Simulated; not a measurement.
# Single-point calculation, with input and output: C2H8OSi2

C2H8OSi2, SMILES CC(=O)[SiH2][SiH3], set up with RKS B2PLYP/cc-pVTZ.

The geometry comes from this level: PBE0-D4/def2-TZVP.

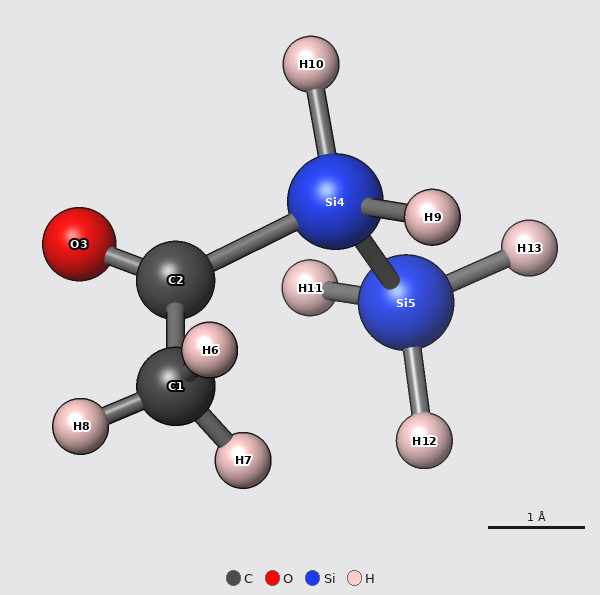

*The structure as given in the input (ball-and-stick view, seen at a tilt; atoms are numbered from 1 in the order of the input).*

### The input
```yaml
crystal:
  periodic: [false, false, false]
  atoms:
    - {symbol: C, position_ang: [-2.085865, 0.282136, 0.462179]}
    - {symbol: C, position_ang: [-0.961819, 0.789996, -0.395290]}
    - {symbol: O, position_ang: [-1.140365, 1.197325, -1.518563]}
    - {symbol: Si, position_ang: [0.852329, 0.744208, 0.288756]}
    - {symbol: Si, position_ang: [1.844020, -1.226859, -0.490157]}
    - {symbol: H, position_ang: [-2.173817, 0.908048, 1.355793]}
    - {symbol: H, position_ang: [-1.859274, -0.730137, 0.812442]}
    - {symbol: H, position_ang: [-3.024629, 0.287833, -0.092803]}
    - {symbol: H, position_ang: [0.856838, 0.749295, 1.779503]}
    - {symbol: H, position_ang: [1.561117, 1.945359, -0.219337]}
    - {symbol: H, position_ang: [1.843035, -1.243555, -1.975754]}
    - {symbol: H, position_ang: [1.066092, -2.394827, 0.006351]}
    - {symbol: H, position_ang: [3.242739, -1.343521, 0.001781]}
basis:
  gaussian: {orbitals: cc-pVTZ, nuclear_model: gaussian}
hamiltonian: {xc: {name: B2PLYP}, dispersion: d4}
output: {forces: true}
```

Launch command:
```bash
dft run in.yaml --threads 4 --pin off --events-out ev --progress --plain --max-ram 10444MiB
```

### Log
```
Error: invalid value for `hamiltonian.dispersion`: no damping is tabulated for this functional; type it, or the functional that lends it
```

### Outcome

- outcome: refused by the program
- hardware: 4 threads of Arm Neoverse V2, 23 GiB of memory available, shared host

### What went wrong

This input holds a deliberate fault: damping. The program refused the input: “invalid value for `hamiltonian.dispersion`: no damping is tabulated for this functional; type it, or the functional that lends it”

The run behind this (13 atoms in its input) lasted 0.05 s of wall time on 4 threads of Arm Neoverse V2. The machine was shared with other jobs. The program was a development build.
